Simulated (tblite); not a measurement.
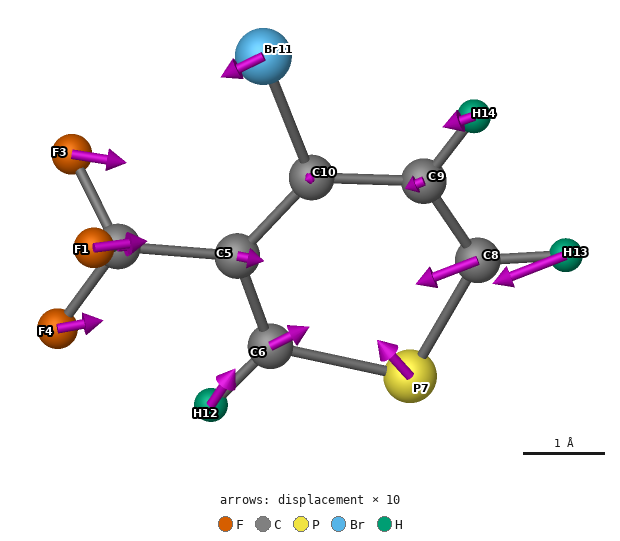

This is a relaxation of C$_{6}$H$_{3}$BrF$_{3}$P. The starting structure is drawn; purple arrows show the displacements, magnified 10 times. The two geometries are superimposed by the best rigid fit.

The picture is a ball-and-stick view, seen at a tilt.

Theory: GFN2-xTB geometry optimisation, gas phase (tblite 0.8.0). 

Q: Describe the change and its energy.

A: The largest move after the best rigid fit is that of an H atom, 0.097 Å. By element the largest moves are H 0.097 Å, C 0.083 Å, F 0.070 Å, P 0.066 Å, Br 0.060 Å. Some distances before and after: C–P 1.829 → 1.735 Å, C–F 1.365 → 1.341 Å, C–C 1.417 → 1.394 Å, C–C 1.405 → 1.382 Å. Among the angles between lasting bonds that change: C–C–H 116.2° → 119.0°, C–C–H 120.2° → 117.4°, C–C–H 119.9° → 117.6°. Over 21 geometry steps the energy falls by 7.68 kcal/mol.
